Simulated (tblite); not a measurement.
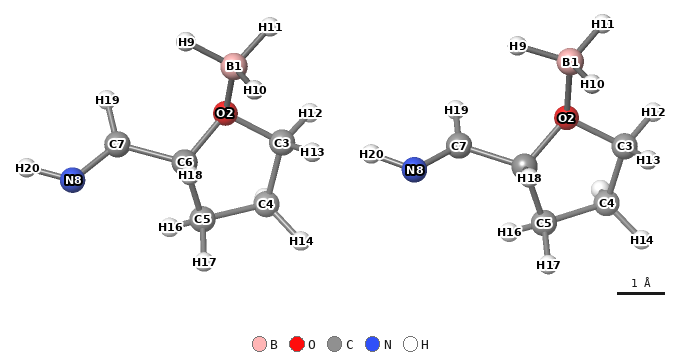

Two geometries of C5H12BNO, drawn at one scale. One is the start of a relaxation, the other its converged end. The picture is a ball-and-stick view, seen at a tilt.

All numbers below come from GFN2-xTB geometry optimisation, gas phase (tblite 0.8.0). 

Which one is relaxed?

The right one is the relaxed one. The largest move after the best rigid fit is that of an H atom, 0.42 Å. Largest moves by element: H 0.42 Å, N 0.33 Å, B 0.14 Å, C 0.13 Å, O 0.10 Å. Some distances before and after: B–O 1.496 → 1.634 Å, C–C 1.504 → 1.536 Å, C–N 1.283 → 1.252 Å, C–H 1.119 → 1.090 Å. Among the angles between lasting bonds that change: N–C–H 119.5° → 126.3°, O–B–H 110.5° → 103.8°, H–B–H 107.6° → 114.1°. Over 87 geometry steps the energy falls by 44.6 kJ/mol.

The GFN2-xTB geometry optimisation behind this (20 atoms in its input) took 0.9 s of wall time on one thread of Arm Neoverse N1, with a peak memory of 0.18 GiB. The host was shared with other jobs.
